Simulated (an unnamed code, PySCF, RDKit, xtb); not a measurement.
# Solving [CH4BO2]+, step by step, part 2 of 2

Only the formula [CH4BO2]+ is given (charge +1). Aim: find the structure of lowest free energy at 298.15 K, then its properties.

xtb, the unnamed code and PySCF; isolated molecules. The steps go on from the part before.

## 12. Free energies and the winner

Energies in kcal/mol from c842a; G adds the thermal terms to the CCSD(T)/def2-TZVP energy. The columns left of the relaxed level are at the tight-binding geometries.

```csv
label,SMILES,spin,GFN2-xTB,HF/STO-3G,r2SCAN-D4/def2-SVP,B3LYP-D3(BJ)/6-311G**,HF/def2-TZVP,MP2/def2-TZVP,CCSD(T)/def2-TZVP,G,share at equilibrium,T1
c842a,CO[B+]O,singlet,0.0,0.0,0.0,0.0,0.0,0.0,0.0,0.0,100.0 %,0.014
c299a,[CH2+]OBO,singlet,36.8,32.1,26.5,19.5,15.8,18.8,15.8,17.0,< 0.1 %,0.018
c571a,B1OC[OH+]1,singlet,42.7,16.2,36.1,36.9,36.6,32.9,30.9,33.5,< 0.1 %,0.014
```

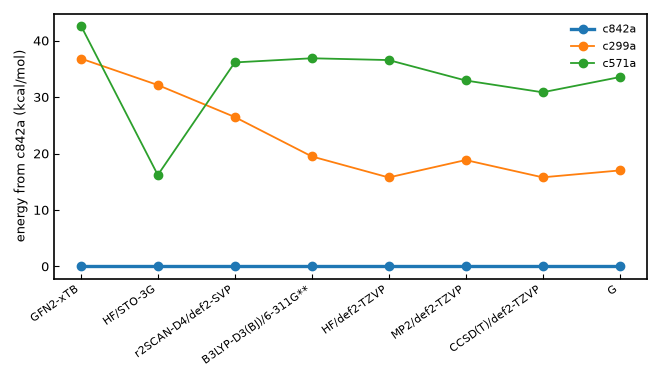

The finalists at each level, measured from c842a.

Lowest found: c842a, `CO[B+]O`, a singlet of point group C1. Bond lengths: C1–O3 1.478 Å, B2–O3 1.236 Å, B2–O4 1.272 Å, C1–H5 1.086 Å, C1–H6 1.086 Å, C1–H7 1.086 Å, O4–H8 0.968 Å. Angles: C1–O3–B2 154.6°, O3–B2–O4 174.0°, O3–C1–H5 105.6°, O3–C1–H6 105.8°, O3–C1–H7 107.6°, B2–O4–H8 129.3°, H5–C1–H6 112.1°, H5–C1–H7 112.6°, H6–C1–H7 112.7°.

```xyz
8

C     0.9175    0.8373   -1.6623
B     0.1825   -1.5357   -0.7464
O     0.7491   -0.5841   -1.2953
O    -0.4161   -2.5669   -0.3038
H     0.9684    0.8543   -2.7465
H     1.8504    1.1526   -1.2055
H     0.0589    1.3795   -1.2771
H    -0.2998   -3.0284    0.5386
```

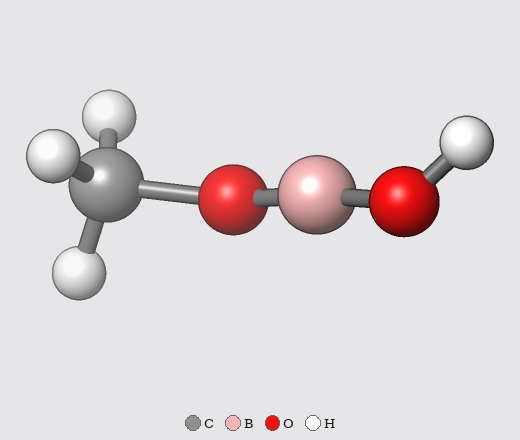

The lowest structure found, seen from a chosen angle (carbon grey, boron pink, oxygen red, hydrogen white).

## 13. Density, orbitals and dipole (PBE0/def2-TZVPD)

File input.yaml:

```yaml
crystal:
  periodic: [false, false, false]
  atoms:
    - {symbol: C, position_ang: [0.917454, 0.837339, -1.662305]}
    - {symbol: B, position_ang: [0.182457, -1.535713, -0.746361]}
    - {symbol: O, position_ang: [0.749113, -0.584131, -1.295328]}
    - {symbol: O, position_ang: [-0.416060, -2.566851, -0.303838]}
    - {symbol: H, position_ang: [0.968381, 0.854291, -2.746507]}
    - {symbol: H, position_ang: [1.850395, 1.152614, -1.205463]}
    - {symbol: H, position_ang: [0.058937, 1.379483, -1.277090]}
    - {symbol: H, position_ang: [-0.299768, -3.028405, 0.538642]}
basis:
  gaussian:
    orbitals: def2-TZVPD
magnetization:
  spin_polarized: false
  initial_magnetization: 0
hamiltonian:
  xc: pbe0
total_charge: 1
output:
  forces: true
  orbitals: {seedname: orbitals}
```

Launch:

```console
$ dft run input.yaml --threads 2 --pin off --max-ram 4350MiB --events-out events.jsonl --progress --plain --runs-dir runs
```

Log, shortened:

```text
Warning: RAYON_NUM_THREADS=2 ignored (pool sized by the plan → 2); use --threads N
Functional definition: PBE0
  name "PBE0"
[...]
911 factors; their error is unknown
[...]
mean field -5862.30041776 eV, -215.4355667429 hartree, gradient 4.5e-5 eV, S^2 0.000000; 0 other end points of the search recorded, 0 dependent functions left out
[...]
reference -5862.30045672 eV, -215.4355681744 hartree; 15, 15 occupied and 175, 175 virtual orbitals, 911 factors
[...]
Atom 3 at    -0.416060    -2.566851    -0.303838 Å, force     0.053224     0.039165     0.027763 eV/Å
Atom 4 at     0.968381     0.854291    -2.746507 Å, force     0.001039     0.002170    -0.008052 eV/Å
Atom 5 at     1.850395     1.152614    -1.205463 Å, force     0.006495     0.002638     0.002843 eV/Å
Atom 6 at     0.058937     1.379483    -1.277090 Å, force    -0.004462    -0.005729     0.004210 eV/Å
Atom 7 at    -0.299768    -3.028405     0.538642 Å, force    -0.004932     0.033735    -0.062584 eV/Å
Dipole moment:     0.012973    -0.031713     0.349710 e Å
```

Wall time 3.3 s (2 threads of Arm Neoverse V1, shared host).

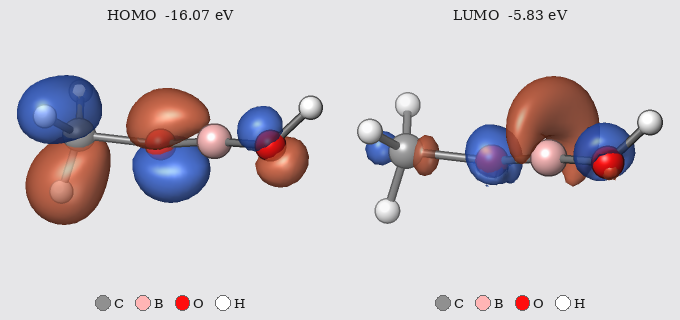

Frontier orbitals of this run, surfaces at ±0.2 Å^-3/2.

## 14. Frequencies after a tight-binding relaxation (GFN2-xTB)

File start.xyz:

```xyz
8
c842a
C      0.917454     0.837339    -1.662305
B      0.182457    -1.535713    -0.746361
O      0.749113    -0.584131    -1.295328
O     -0.416060    -2.566851    -0.303838
H      0.968381     0.854291    -2.746507
H      1.850395     1.152614    -1.205463
H      0.058937     1.379483    -1.277090
H     -0.299768    -3.028405     0.538642
```

Launch:

```console
$ xtb start.xyz --gfn 2 --ohess tight --chrg 1
```

Log, shortened:

```text
[...]
         ::                     SUMMARY                     ::
         :::::::::::::::::::::::::::::::::::::::::::::::::::::
         :: total energy             -13.172173639145 Eh    ::
         :: gradient norm              0.000199533870 Eh/a0 ::
         :: HOMO-LUMO gap              7.815234931990 eV    ::
         ::.................................................::
         :: SCC energy               -13.328758196457 Eh    ::
         :: -> isotropic ES            0.146155935030 Eh    ::
         :: -> anisotropic ES         -0.007903237913 Eh    ::
         :: -> anisotropic XC          0.001896781282 Eh    ::
         :: -> dispersion             -0.002104599270 Eh    ::
         :: repulsion energy           0.156584557312 Eh    ::
         :: add. restraining           0.000000000000 Eh    ::
         :: total charge               1.000000000000 e     ::
         :::::::::::::::::::::::::::::::::::::::::::::::::::::
[...]
          | TOTAL ENERGY              -13.172173639145 Eh   |
          | TOTAL ENTHALPY            -13.108810572728 Eh   |
          | TOTAL FREE ENERGY         -13.144813791176 Eh   |
          | GRADIENT NORM               0.000199538966 Eh/α |
[...]
```

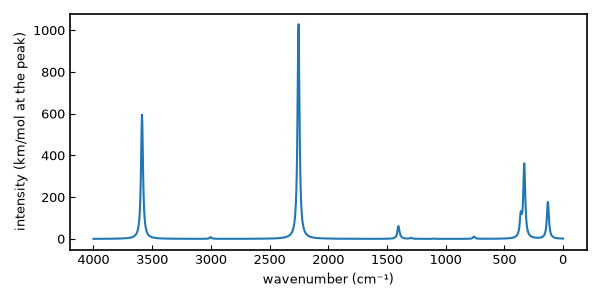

Harmonic infrared spectrum, unscaled, lines broadened by 10 cm⁻¹.

## 15. Electronic excitations (TD-CAM-B3LYP/def2-SVPD)

An in-house driver calls PySCF's response routines at TD-CAM-B3LYP/def2-SVPD; it has no typed input.

Log:

```text
coarse grid: 6824 points
cycle   1  E = -215.2205321134  dE =  8.399e-01  |g| = 6.635e-01  |ddm| = 3.857e+00
cycle   2  E = -215.1966290135  dE =  2.390e-02  |g| = 8.078e-01  |ddm| = 1.348e+00
cycle   3  E = -215.3094446195  dE = -1.128e-01  |g| = 5.761e-02  |ddm| = 6.935e-01
cycle   4  E = -215.3100167726  dE = -5.722e-04  |g| = 2.659e-02  |ddm| = 9.038e-02
cycle   5  E = -215.3101378962  dE = -1.211e-04  |g| = 1.227e-02  |ddm| = 3.072e-02
cycle   6  E = -215.3101648009  dE = -2.690e-05  |g| = 2.323e-03  |ddm| = 9.680e-03
cycle   7  E = -215.3101659635  dE = -1.163e-06  |g| = 6.056e-04  |ddm| = 2.916e-03
final grid: 66320 points
cycle   8  E = -215.3609263333  dE = -3.112e-05  |g| = 3.658e-03  |ddm| = 4.141e-02
cycle   9  E = -215.3609256990  dE =  6.343e-07  |g| = 4.548e-03  |ddm| = 8.716e-03
cycle  10  E = -215.3609292177  dE = -3.519e-06  |g| = 4.423e-04  |ddm| = 3.461e-03
cycle  11  E = -215.3609292535  dE = -3.575e-08  |g| = 2.644e-04  |ddm| = 7.088e-04
cycle  12  E = -215.3609292671  dE = -1.367e-08  |g| = 7.721e-05  |ddm| = 2.600e-04
cycle  13  E = -215.3609292682  dE = -1.065e-09  |g| = 1.465e-05  |ddm| = 7.873e-05
cycle  14  E = -215.3609292683  dE = -5.832e-11  |g| = 3.075e-06  |ddm| = 2.458e-05
converged SCF energy = -215.3609292683

Static polarisability (au): isotropic 29.100, principal 22.717 23.026 41.557

Singlet excitations
state   eV       nm        f      main configurations
  1   8.8775    139.7   0.00085   H-1->L 0.47, H->L 0.24, H-1->L+1 0.14
  2   9.0331    137.3   0.00303   H->L 0.49, H-1->L 0.30
  3   9.2209    134.5   0.00091   H->L+1 0.41, H->L 0.14, H-1->L+1 0.12
  4   9.3808    132.2   0.00051   H->L+2 0.48, H-1->L+1 0.20, H-1->L+2 0.18
  5   9.4249    131.5   0.00102   H-1->L+2 0.50, H->L+1 0.13, H-1->L+1 0.13
  6  10.5020    118.1   0.12271   H-2->L 0.51, H-1->L+1 0.11
  7  10.6847    116.0   0.24785   H-2->L 0.23, H->L+2 0.19, H-1->L+1 0.15
  8  10.8757    114.0   0.00015   H-2->L+1 0.68

Triplet excitations (Tamm-Dancoff, eV): 8.4187 8.5047 8.6502
```

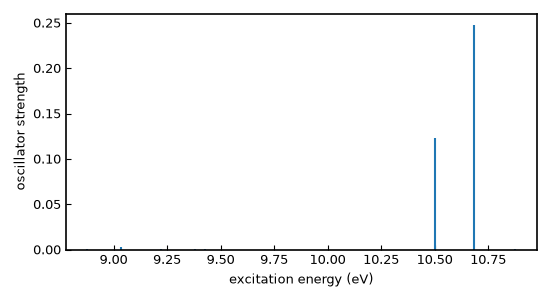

Vertical excitations as sticks.

The roots found:

```csv
excited state,energy (eV),strength
1,8.877,0.0008
2,9.033,0.0030
3,9.221,0.0009
4,9.381,0.0005
5,9.425,0.0010
6,10.502,0.1227
7,10.685,0.2478
8,10.876,0.0001
```

## 16. NMR shieldings (GIAO PBE0/pcSseg-1)

An in-house driver calls PySCF's response routines at GIAO PBE0/pcSseg-1; it has no typed input.

Log:

```text
coarse grid: 6824 points
cycle   1  E = -215.2026920222  dE =  8.139e-01  |g| = 6.713e-01  |ddm| = 2.315e+00
cycle   2  E = -215.1172078282  dE =  8.548e-02  |g| = 9.773e-01  |ddm| = 7.058e-01
cycle   3  E = -215.2805004624  dE = -1.633e-01  |g| = 6.267e-02  |ddm| = 4.285e-01
cycle   4  E = -215.2810537800  dE = -5.533e-04  |g| = 3.207e-02  |ddm| = 4.021e-02
cycle   5  E = -215.2812330978  dE = -1.793e-04  |g| = 9.331e-03  |ddm| = 1.807e-02
cycle   6  E = -215.2812471228  dE = -1.403e-05  |g| = 2.070e-03  |ddm| = 4.439e-03
cycle   7  E = -215.2812480525  dE = -9.297e-07  |g| = 3.514e-04  |ddm| = 1.312e-03
final grid: 66320 points
cycle   8  E = -215.3259855429  dE = -2.122e-05  |g| = 1.242e-02  |ddm| = 1.759e-02
cycle   9  E = -215.3259540177  dE =  3.153e-05  |g| = 1.871e-02  |ddm| = 1.262e-02
cycle  10  E = -215.3260118962  dE = -5.788e-05  |g| = 1.458e-03  |ddm| = 7.669e-03
cycle  11  E = -215.3260123311  dE = -4.349e-07  |g| = 3.882e-04  |ddm| = 8.982e-04
cycle  12  E = -215.3260123535  dE = -2.240e-08  |g| = 1.421e-04  |ddm| = 2.045e-04
cycle  13  E = -215.3260123572  dE = -3.677e-09  |g| = 2.041e-05  |ddm| = 7.685e-05
cycle  14  E = -215.3260123573  dE = -9.823e-11  |g| = 4.918e-06  |ddm| = 1.717e-05
converged SCF energy = -215.3260123573

GIAO shielding tensors (ppm)
atom      isotropic    diamagn.    paramagn.     s11        s22        s33       span
  0 C      106.558     247.508    -140.950     64.958     67.426    187.290    122.332
  1 B       96.633     208.072    -111.439     35.418     36.781    217.701    182.284
  2 O      287.372     394.366    -106.994    203.276    257.189    401.652    198.376
  3 O      290.614     386.172     -95.558    217.413    264.930    389.500    172.087
  4 H       26.102      25.153       0.949     22.899     23.756     31.650      8.751
  5 H       26.112      27.394      -1.281     22.918     23.794     31.625      8.707
  6 H       26.088      29.504      -3.416     22.869     23.954     31.441      8.573
  7 H       25.252      28.048      -2.796     17.653     18.117     39.985     22.332
```

Isotropic shieldings, averaged over atoms that the bond graph makes equivalent (absolute, not shifts):

```csv
atoms,shielding (ppm)
C1,106.6
B2,96.6
O3,287.4
O4,290.6
"H5, H6, H7",26.10
H8,25.25
```

## 17. One electron fewer at the same geometry (PBE0/def2-TZVPD)

File input.yaml:

```yaml
crystal:
  periodic: [false, false, false]
  atoms:
    - symbol: C
      position_ang: [0.917454, 0.837339, -1.662305]
    - symbol: B
      position_ang: [0.182457, -1.535713, -0.746361]
    - symbol: O
      position_ang: [0.749113, -0.584131, -1.295328]
    - symbol: O
      position_ang: [-0.416060, -2.566851, -0.303838]
    - symbol: H
      position_ang: [0.968381, 0.854291, -2.746507]
    - symbol: H
      position_ang: [1.850395, 1.152614, -1.205463]
    - symbol: H
      position_ang: [0.058937, 1.379483, -1.277090]
    - symbol: H
      position_ang: [-0.299768, -3.028405, 0.538642]
basis:
  gaussian: {orbitals: def2-TZVPD}
hamiltonian: {xc: {name: PBE0}}
total_charge: 2
magnetization: {spin_polarized: true, initial_magnetization: 1}
```

Launch:

```console
$ dft run input.yaml --threads 2 --pin off --max-ram 4350MiB --events-out events.jsonl --progress --plain --runs-dir runs
```

Log, shortened:

```text
Warning: RAYON_NUM_THREADS=2 ignored (pool sized by the plan → 2); use --threads N
[... 2 set-up lines as earlier in the session ...]
[...]
911 factors; their error is unknown
[...]
mean field -5843.73276625 eV, -214.7532181352 hartree, gradient 8.5e-6 eV, S^2 0.760870; 2 other end points of the search recorded, 0 dependent functions left out
reference -5843.73279974 eV, -214.7532193662 hartree; 15, 14 occupied and 175, 176 virtual orbitals, 911 factors
Total energy: -5843.73279974 eV, -214.7532193662 hartree
```

Wall time 25 s (2 threads of Arm Neoverse V1, shared host); peak memory 0.55 GiB.

Difference from the parent: 18.57 eV.

## 18. One electron more at the same geometry (PBE0/def2-TZVPD)

File input.yaml:

```yaml
crystal:
  periodic: [false, false, false]
  atoms:
    - {symbol: C, position_ang: [0.917454, 0.837339, -1.662305]}
    - {symbol: B, position_ang: [0.182457, -1.535713, -0.746361]}
    - {symbol: O, position_ang: [0.749113, -0.584131, -1.295328]}
    - {symbol: O, position_ang: [-0.416060, -2.566851, -0.303838]}
    - {symbol: H, position_ang: [0.968381, 0.854291, -2.746507]}
    - {symbol: H, position_ang: [1.850395, 1.152614, -1.205463]}
    - {symbol: H, position_ang: [0.058937, 1.379483, -1.277090]}
    - {symbol: H, position_ang: [-0.299768, -3.028405, 0.538642]}
basis:
  gaussian:
    orbitals: def2-TZVPD
magnetization:
  spin_polarized: true
  initial_magnetization: 1
hamiltonian:
  xc: {name: PBE0}
scf:
  lower_state_search: off
```

Launch:

```console
$ dft run input.yaml --threads 2 --pin off --max-ram 4350MiB --events-out events.jsonl --progress --plain --runs-dir runs
```

Log, shortened:

```text
Warning: RAYON_NUM_THREADS=2 ignored (pool sized by the plan → 2); use --threads N
[... 2 set-up lines as earlier in the session ...]
[...]
911 factors; their error is unknown
[...]
mean field -5866.54935321 eV, -215.5917122404 hartree, gradient 2.5e-6 eV, S^2 0.751258; 0 other end points of the search recorded, 0 dependent functions left out
reference -5866.54939639 eV, -215.5917138272 hartree; 16, 15 occupied and 174, 175 virtual orbitals, 911 factors
Total energy: -5866.54939639 eV, -215.5917138272 hartree
Checks for a lower state left out: stability, starts, cluster_reference, orbital_swaps, neighbouring_geometries, increment
```

Wall time 3.9 s (2 threads of Arm Neoverse V1, shared host).

Parent less the species with the added electron: 4.25 eV.

## 19. The triplet at the same geometry (PBE0/def2-TZVPD)

input.yaml, as its differences from that of step 18:

```diff
@@ -14,8 +14,7 @@
     orbitals: def2-TZVPD
+hamiltonian:
+  xc: {name: PBE0}
 magnetization:
   spin_polarized: true
-  initial_magnetization: 1
-hamiltonian:
-  xc: {name: PBE0}
-scf:
-  lower_state_search: off
+  initial_magnetization: 2
+total_charge: 1
```

Launch:

```console
$ dft run input.yaml --threads 2 --pin off --max-ram 4350MiB --events-out events.jsonl --progress --plain --runs-dir runs
```

Log, shortened:

```text
Warning: RAYON_NUM_THREADS=2 ignored (pool sized by the plan → 2); use --threads N
[... 2 set-up lines as earlier in the session ...]
[...]
911 factors; their error is unknown
[...]
mean field -5854.00020491 eV, -215.1305395465 hartree, gradient 5.1e-6 eV, S^2 2.008795; 6 other end points of the search recorded, 0 dependent functions left out
reference -5854.00025692 eV, -215.1305414578 hartree; 16, 14 occupied and 174, 176 virtual orbitals, 911 factors
Total energy: -5854.00025692 eV, -215.1305414578 hartree
```

Run time: 52 s. Hardware: 2 threads of Arm Neoverse V1, shared host; peak memory 0.56 GiB.

It lies 8.30 eV above the singlet.

## 20. Stability of the closed-shell solution (PBE0/def2-SVP)

File job.py:

```python
from pyscf import gto, dft

molecule = gto.M(
    atom=[
    ('C', (0.917454, 0.837339, -1.662305)),
    ('B', (0.182457, -1.535713, -0.746361)),
    ('O', (0.749113, -0.584131, -1.295328)),
    ('O', (-0.416060, -2.566851, -0.303838)),
    ('H', (0.968381, 0.854291, -2.746507)),
    ('H', (1.850395, 1.152614, -1.205463)),
    ('H', (0.058937, 1.379483, -1.277090)),
    ('H', (-0.299768, -3.028405, 0.538642)),
],
    max_memory=3100,
    verbose=3,
    charge=1,
    spin=0,
    basis='def2-svp',
)

mf = dft.RKS(molecule, xc='pbe0')
mf = mf.density_fit(auxbasis='def2-universal-jkfit')
mf.grids.level = 3
mf.max_cycle = 100
mf.kernel()
if not mf.converged:
    mf = mf.newton().run(mf.mo_coeff, mf.mo_occ)

etot = mf.e_tot
print('E = %.10f Eh' % etot)
mo_i, mo_e, stable_i, stable_e = mf.stability(internal=True, external=True, return_status=True)
print('stable: internal', stable_i, 'external', stable_e)
```

Launch:

```console
$ OMP_NUM_THREADS=2 python job.py
```

Log:

```text
converged SCF energy = -215.188920222733
E = -215.1889202227 Eh
<class 'pyscf.df.df_jk.DFRKS'> wavefunction is stable in the internal stability analysis
<class 'pyscf.df.df_jk.DFRKS'> wavefunction is stable in the real -> complex stability analysis
<class 'pyscf.df.df_jk.DFRKS'> wavefunction is stable in the RHF/RKS -> UHF/UKS stability analysis
stable: internal True external True
```

## 21. Results

What follows sums up all 2 parts.

```
                                                        quantity                                                                               value
                                          lowest structure found                                                                CO[B+]O, singlet, C1
                                                   next finalist                                       [CH2+]OBO, singlet, 17.0 kcal/mol higher in G
                       share at equilibrium, among the finalists                                                                             100.0 %
                                                          funnel  29 starts, 18 minima at GFN2-xTB, 8 screening runs, 2 rescued, 3 relaxed, 3 ranked
harmonic wavenumbers, lowest and highest (B3LYP-D3(BJ)/6-311G**)                                                                    28 and 3809 cm⁻¹
                             rotational constants, same geometry                                                          3.172, 0.1201, 0.1192 cm⁻¹
                                   HOMO energy (PBE0/def2-TZVPD)                                                                           -16.07 eV
                                   LUMO energy (PBE0/def2-TZVPD)                                                                            -5.83 eV
                                 HOMO–LUMO gap (PBE0/def2-TZVPD)                                                                            10.23 eV
                      lowest excitation (TD-CAM-B3LYP/def2-SVPD)                                                                 8.88 eV (f = 0.001)
                    strongest of the states computed, same level                                                                10.68 eV (f = 0.248)
             lowest triplet excitation, same level, Tamm-Dancoff                                                                             8.42 eV
                                      vertical ionisation energy                                                                            18.57 eV
                  vertical recombination energy (electron added)                                                                             4.25 eV
                                   vertical triplet less singlet                                                                            +8.30 eV
```

What this shows: `CO[B+]O` comes out lowest. Among the finalists first place is clear (17.0 kcal/mol); structures outside the list aren't covered. GFN2-xTB, HF/STO-3G, r2SCAN-D4/def2-SVP, B3LYP-D3(BJ)/6-311G**, HF/def2-TZVP and MP2/def2-TZVP already put its bonding pattern lowest among the structures in one piece. The search is not exhaustive (a finite list of starts, one conformer a finalist), so a lower isomer can't be ruled out. Patterns outside the rules of the enumeration were met only by chance.
